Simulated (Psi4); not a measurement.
**Excited-state calculation of C2H5B**

System: C2H5B, SMILES BC=C.
Method: TDA (BHLYP)/6-31G*, RKS (Psi4 1.11).

The geometry comes from this level: PBE0-D4/def2-TZVP.

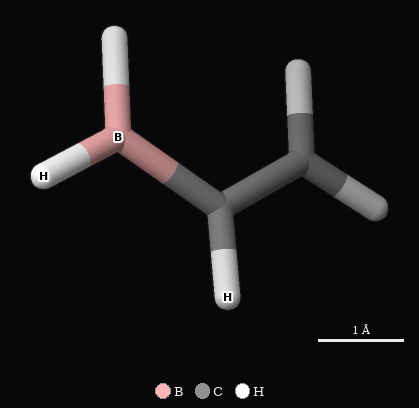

Fig. 1: The structure as given in the input (stick view, seen at a tilt).

Input file (input.inp)
```python
memory 1600 MB

molecule {
  B     -1.17011842     1.65596700    -1.31128096
  C      0.60849181     0.51684010     0.67557709
  C      0.86832915    -1.99233825     0.87966751
  H     -2.31756012     0.25681378    -2.67358452
  H     -1.44148309     3.88962328    -1.53710323
  H      1.69584022     1.69980865     1.96021291
  H     -0.17517761    -3.25505325    -0.35791413
  H      2.10572182    -2.87956467     2.25916758
  units bohr
  symmetry c1
}

set {
  basis                6-31G*
  reference            rks
  puream               true
  scf_type             pk
  dft_radial_points    75
  dft_spherical_points 302
  save_jk              true
}

from psi4.driver.procrouting.response.scf_response import tdscf_excitations
result, w = energy("bhhlyp", return_wfn=True)
states = tdscf_excitations(w, states=4, tda=True)
print_variables()
```

Run on 1 thread of Intel Xeon (Granite Rapids), 64 GiB of memory available, shared host.

Launch command:
```bash
psi4 -n 1 input.inp input.out
```

Log
```
Psi4 1.11 release

   => Loading Basis Set <=

    Name: 6-31G*
    Role: ORBITAL
    Keyword: BASIS

         ---------------------------------------------------------
                                   SCF
                              RKS Reference
                        1 Threads,   1525 MiB Core
         ---------------------------------------------------------

  ==> Geometry <==

    Molecular point group: c1
    Full point group: C1

    Geometry (in Bohr), charge = 0, multiplicity = 1:

       Center              X                  Y                   Z               Mass
    ------------   -----------------  -----------------  -----------------  -----------------
         B           -1.287625239278     1.650113091765    -1.408031034586    11.009305360000
         C            0.490984990722     0.510986191765     0.578827015414    12.000000000000
         C            0.750822330722    -1.998192158235     0.782917435414    12.000000000000
         H           -2.435066939278     0.250959871765    -2.770334594586     1.007825032230
         H           -1.558989909278     3.883769371765    -1.633853304586     1.007825032230
         H            1.578333400722     1.693954741765     1.863462835414     1.007825032230
         H           -0.292684429278    -3.260907158235    -0.454664204586     1.007825032230
         H            1.988215000722    -2.885418578235     2.162417505414     1.007825032230

  Running in c1 symmetry.

  Rotational constants: A =      1.61635  B =      0.34203  C =      0.28229 [cm^-1]
  Rotational constants: A =  48457.09695  B =  10253.66079  C =   8462.88932 [MHz]
  Nuclear repulsion =   58.087442239665663

  Charge       = 0
  Multiplicity = 1
  Electrons    = 22
  Nalpha       = 11
  Nbeta        = 11

  ==> Algorithm <==

  SCF Algorithm Type is PK.
  DIIS enabled.
  MOM disabled.
  Fractional occupation disabled.
  Guess Type is SAD.
  Energy threshold   = 1.00e-06
  Density threshold  = 1.00e-06
  Integral threshold = 1.00e-12

  ==> Primary Basis <==

  Basis Set: 6-31G*
    Blend: 6-31G*
    Number of shells: 28
    Number of basis functions: 52
    Number of Cartesian functions: 55
    Spherical Harmonics?: true
    Max angular momentum: 2

  ==> DFT Potential <==

   => LibXC <=

    Version 7.1.2

   => Composite Functional: BHANDHLYP <=

    BHandHLYP Hyb-GGA Exchange-Correlation Functional

    Defined through Gaussian implementation.

    Deriv               =              1
    GGA                 =           TRUE
    Meta                =          FALSE

    Exchange Hybrid     =           TRUE
    MP2 Hybrid          =          FALSE

   => Exchange Functionals <=

    0.5000         Becke 88

   => Exact (HF) Exchange <=

    0.5000               HF

   => Correlation Functionals <=

    1.0000   Lee, Yang & Parr

   => LibXC Density Thresholds  <==

    XC_HYB_GGA_XC_BHANDHLYP:  1.00E-15

   => Molecular Quadrature <=

    Radial Scheme          =       TREUTLER
    Pruning Scheme         =           NONE
    Nuclear Scheme         =       TREUTLER

    Blocking Scheme        =         OCTREE
    BS radius alpha        =              1
    Pruning alpha          =              1
    Radial Points          =             75
    Spherical Points       =            302
    Total Points           =         172454
    Total Blocks           =           1338
    Max Points             =            256
    Max Functions          =             52
    Weights Tolerance      =       1.00E-15

  ==> Integral Setup <==

  Using in-core PK algorithm.
   Calculation information:
      Number of atoms:                   8
      Number of AO shells:              28
      Number of primitives:             65
      Number of atomic orbitals:        55
      Number of basis functions:        52

      Integral cutoff                 1.00e-12
      Number of threads:                 1

  Performing in-core PK
  Using 1900262 doubles for integral storage.
  We computed 81499 shell quartets total.
  Whereas there are 82621 unique shell quartets.

  ==> DiskJK: Disk-Based J/K Matrices <==

    J tasked:                  Yes
    K tasked:                  Yes
    wK tasked:                  No
    Memory [MiB]:              897
    Schwarz Cutoff:          1E-12

  Cached 100.0% of DFT collocation blocks in 0.241 [GiB].

  Minimum eigenvalue in the overlap matrix is 5.6815505857E-03.
  Reciprocal condition number of the overlap matrix is 1.2005598261E-03.
    Using symmetric orthogonalization.

  ==> Pre-Iterations <==

  SCF Guess: Superposition of Atomic Densities via on-the-fly atomic UHF (no occupation information).

   -------------------------
    Irrep   Nso     Nmo
   -------------------------
     A         52      52
   -------------------------
    Total      52      52
   -------------------------

  ==> Iterations <==

                        Total Energy        Delta E     RMS |[F,P]|

   @RKS iter SAD:  -103.12555612079888   -1.03126e+02   0.00000e+00
   @RKS iter   1:  -103.85410659245984   -7.28550e-01   7.92669e-03 ADIIS/DIIS
   @RKS iter   2:  -103.89865018325025   -4.45436e-02   6.08226e-03 ADIIS/DIIS
   @RKS iter   3:  -103.95460346219994   -5.59533e-02   6.31685e-04 ADIIS/DIIS
   @RKS iter   4:  -103.95505777033783   -4.54308e-04   2.96590e-04 ADIIS/DIIS
   @RKS iter   5:  -103.95517370132792   -1.15931e-04   7.14253e-05 DIIS
   @RKS iter   6:  -103.95518290468937   -9.20336e-06   1.08411e-05 DIIS
   @RKS iter   7:  -103.95518310325798   -1.98569e-07   2.30875e-06 DIIS
   @RKS iter   8:  -103.95518311383761   -1.05796e-08   5.57874e-07 DIIS
  Energy and wave function converged.

  ==> Post-Iterations <==

   Electrons on quadrature grid:
      Ntotal   =   22.0000002248 ; deviation = 2.248e-07

    Orbital Energies [Eh]
    ---------------------

    Doubly Occupied:

       1A    -10.611163     2A    -10.572808     3A     -7.068536
       4A     -0.879288     5A     -0.676365     6A     -0.576600
       7A     -0.522654     8A     -0.467427     9A     -0.387768
      10A     -0.383643    11A     -0.334481

    Virtual:

      12A     -0.019988    13A      0.117627    14A      0.162120
      15A      0.186621    16A      0.225432    17A      0.246073
      18A      0.277110    19A      0.303825    20A      0.400087
      21A      0.506653    22A      0.525017    23A      0.525512
      24A      0.576022    25A      0.642600    26A      0.652054
      27A      0.739999    28A      0.742434    29A      0.918848
      30A      0.932197    31A      0.961804    32A      0.999920
      33A      1.023011    34A      1.048818    35A      1.079707
      36A      1.206002    37A      1.294684    38A      1.335738
      39A      1.358909    40A      1.586743    41A      1.720958
      42A      1.746863    43A      1.798499    44A      1.903331
      45A      2.073268    46A      2.160637    47A      2.211372
      48A      2.290407    49A      2.509089    50A      2.540566
      51A      2.861325    52A      2.917660

    Final Occupation by Irrep:
              A
    DOCC [    11 ]
    NA   [    11 ]
    NB   [    11 ]

  @RKS Final Energy:  -103.95518311383761

   => Energetics <=

    Nuclear Repulsion Energy =             58.0874422396656627
    One-Electron Energy =                -252.8758536674677089
    Two-Electron Energy =                  99.5152178216204391
    DFT Exchange-Correlation Energy =      -8.6819895076560165
    Empirical Dispersion Energy =           0.0000000000000000
    VV10 Nonlocal Energy =                  0.0000000000000000
    Total Energy =                       -103.9551831138376059

Computation Completed

Properties will be evaluated at   0.000000,   0.000000,   0.000000 [a0]

Properties computed using the SCF density matrix

 Multipole Moments:

 ------------------------------------------------------------------------------------
     Multipole            Electronic (a.u.)      Nuclear  (a.u.)        Total (a.u.)
 ------------------------------------------------------------------------------------

 L = 1.  Multiply by 2.5417464519 to convert [e a0] to [Debye]
 Dipole X            :         -0.0392102            0.2925249            0.2533147
 Dipole Y            :          0.6317881           -0.9903121           -0.3585240
 Dipole Z            :         -0.0214362            0.2973398            0.2759035
 Magnitude           :                                                    0.5184887

 ------------------------------------------------------------------------------------

	total time  =          2 seconds =       0.03 minutes

******************************************************************************************
**********                               WARNING                                **********
**********       The names of excited state variables changed between 1.5       **********
**********     and 1.6. For a quick solution, remove the symmetry specifier     **********
**********   from the variable name. For full details, see 'Notes on Psivars'   **********
**********                        in the documentation.                         **********
******************************************************************************************

         ---------------------------------------------------------
                         TDSCF excitation energies
         ---------------------------------------------------------

  ==> Options <==

     Residual threshold  : 1.0000e-04
     Initial guess       : denominators
     Reference           : RHF
     Solver type         : TDA (Davidson)

  ==> Requested Excitations <==

      4 singlet states with A symmetry

  ==> Seeking the lowest 4 singlet states with A symmetry

                         Generalized Davidson Solver

  ==> Options <==

    Max number of iterations        = 60
    Eigenvector tolerance           = 1.0000e-04
    Max number of expansion vectors = 800

  => Iterations <=
                           Max[D[value]]     Max[|R|]   # vectors
  DavidsonSolver iter   1:   3.08390e-01  1.53158e-01     16
  DavidsonSolver iter   2:   2.59819e-02  2.73784e-02     20
  DavidsonSolver iter   3:   9.15691e-04  4.99591e-03     24
  DavidsonSolver iter   4:   3.01078e-05  8.81462e-04     28
  DavidsonSolver iter   5:   7.98440e-07  1.19260e-04     32
  DavidsonSolver iter   6:   1.71816e-08  7.33593e-05     33      Converged

******************************************************************************************
**********                               WARNING                                **********
**********  Length-gauge rotatory strengths are **NOT** gauge-origin invariant  **********
******************************************************************************************

                                    Excitation Energy         Total Energy        Oscillator Strength             Rotatory Strength
     #   Sym: GS->ES (Trans)        au              eV              au          au (length)    au (velocity)    au (length)    au (velocity)
    ---- -------------------- --------------- --------------- --------------- --------------- --------------- --------------- ---------------
     1        A->A (1 A)       0.22050         6.00017        -103.73468       0.0005          0.0021          0.0001          0.0000
     2        A->A (1 A)       0.22154         6.02838        -103.73364       0.0000          0.0002          0.0003          0.0001
     3        A->A (1 A)       0.24620         6.69933        -103.70899       0.4385          0.0675         -0.0005         -0.0002
     4        A->A (1 A)       0.30136         8.20049        -103.65382       0.0035          0.0024          0.0001          0.0000

Contributing excitations
Only contributions with abs(coeff) > 1.00e-01 will be printed:

Excited State    1 (1 A):   0.22050 au   206.63 nm f = 0.0005
  Sums of squares: Xssq =  1.000000e+00
      9a  ->  12a     0.742344 (55.107%)
     10a  ->  12a     0.655453 (42.962%)

Excited State    2 (1 A):   0.22154 au   205.67 nm f = 0.0000
  Sums of squares: Xssq =  1.000000e+00
      9a  ->  12a     0.653243 (42.673%)
     10a  ->  12a    -0.736756 (54.281%)
     10a  ->  13a    -0.124917 ( 1.560%)

Excited State    3 (1 A):   0.24620 au   185.07 nm f = 0.4385
  Sums of squares: Xssq =  1.000000e+00
     11a  ->  12a     0.970210 (94.131%)
     11a  ->  13a     0.136742 ( 1.870%)

Excited State    4 (1 A):   0.30136 au   151.19 nm f = 0.0035
  Sums of squares: Xssq =  1.000000e+00
      7a  ->  12a     0.127833 ( 1.634%)
      8a  ->  12a    -0.939560 (88.277%)
      8a  ->  13a     0.152973 ( 2.340%)
     10a  ->  13a     0.212243 ( 4.505%)

******************************************************************************************
**********                               WARNING                                **********
**********       The names of excited state variables changed between 1.5       **********
**********     and 1.6. For a quick solution, remove the symmetry specifier     **********
**********   from the variable name. For full details, see 'Notes on Psivars'   **********
**********                        in the documentation.                         **********
******************************************************************************************

  Variable Map:
  ----------------------------------------------------------------------------
  "CURRENT ENERGY"              =>    -103.955183113838
  "CURRENT REFERENCE ENERGY"    =>    -103.955183113838
  "DD SOLVATION ENERGY"         =>       0.000000000000
  "DFT FUNCTIONAL TOTAL ENERGY" =>    -103.955183113838
  "DFT TOTAL ENERGY"            =>    -103.955183113838
  "DFT VV10 ENERGY"             =>       0.000000000000
  "DFT XC ENERGY"               =>      -8.681989507656
  "GRID ELECTRONS ALPHA"        =>      11.000000112378
  "GRID ELECTRONS BETA"         =>      11.000000112378
  "GRID ELECTRONS TOTAL"        =>      22.000000224756
  "NUCLEAR REPULSION ENERGY"    =>      58.087442239666
  "ONE-ELECTRON ENERGY"         =>    -252.875853667468
  "PCM POLARIZATION ENERGY"     =>       0.000000000000
  "PE ENERGY"                   =>       0.000000000000
  "SCF ITERATION ENERGY"        =>    -103.955183113838
  "SCF ITERATIONS"              =>       8.000000000000
  "SCF TOTAL ENERGY"            =>    -103.955183113838
  "TWO-ELECTRON ENERGY"         =>      99.515217821620
  "XC GRID RADIAL POINTS"       =>      75.000000000000
  "XC GRID SPHERICAL POINTS"    =>     302.000000000000
  "XC GRID TOTAL POINTS"        =>  172454.000000000000

  Array Variable Map:
  ----------------------------------------------------------------------------
  "CURRENT DIPOLE"              =>       0.253314695893 ... 0.275903546155 1 by 3
  "SCF DIPOLE"                  =>       0.253314695893 ... 0.275903546155 1 by 3
  "SCF TOTAL ENERGIES"          =>    -103.125556120799 ... -103.955183113838 1 by 9

    Psi4 run time: 0:00:06.42
```

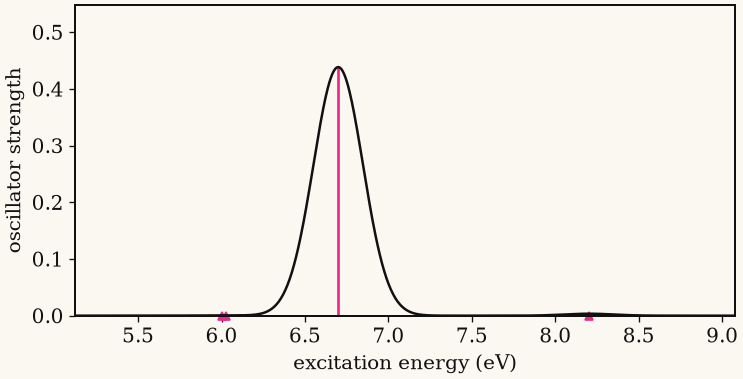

Fig. 2: Computed excitations as sticks (degenerate states added up, dark ones marked on the axis), with a Gaussian envelope of 0.35 eV full width at half maximum, scaled to the tallest. Of the 4 states the lowest lies at 6.00 eV (f = 0.001); the strongest line is at 6.70 eV, or 185 nm (f = 0.439).

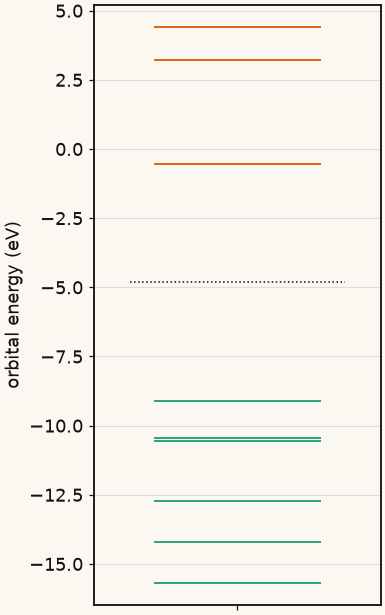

Fig. 3: Orbital energies near the frontier; the dotted line parts filled from empty levels, and levels within 0.02 eV of each other stand side by side. Highest filled −9.10 eV, lowest empty −0.54 eV, 8.56 eV apart.

Results in brief

| quantity | value |
| --- | --- |
| outcome | converged |
| total energy | −103.955183 hartree |
| basis functions | 52 |
| HOMO | −9.10 eV |
| LUMO | −0.54 eV |
| dipole moment | 1.32 D |
| lowest excitation | 6.00 eV |
| wall time | 7.5 s |
| peak memory | 0.47 GiB |
